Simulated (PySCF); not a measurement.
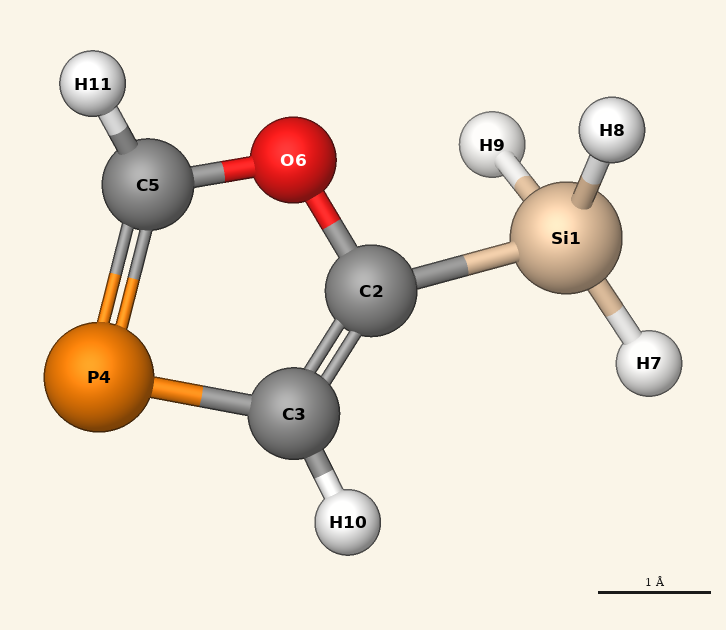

Atoms carry their numbers in the input. Geometry: a distorted geometry made from a computed GFN2-xTB structure, not a minimum.

Give these bond angles: C2–Si1–H7, C2–Si1–H8, C2–Si1–H9, Si1–C2–C3, Si1–C2–O6, C3–C2–O6, C2–C3–P4, C2–C3–H10, P4–C3–H10, C3–P4–C5, P4–C5–O6, P4–C5–H11, O6–C5–H11, C2–O6–C5.

```csv
angle,degrees
C2–Si1–H7,111.9
C2–Si1–H8,102.3
C2–Si1–H9,89.4
Si1–C2–C3,138.0
Si1–C2–O6,105.4
C3–C2–O6,116.2
C2–C3–P4,112.1
C2–C3–H10,120.3
P4–C3–H10,127.0
C3–P4–C5,86.1
P4–C5–O6,113.9
P4–C5–H11,131.0
O6–C5–H11,112.0
C2–O6–C5,111.1
```

Timing: the PBE0/pcSseg-1 NMR shielding run behind this (11 atoms in its input) needed 35 s of wall time on one thread (processor not recorded).
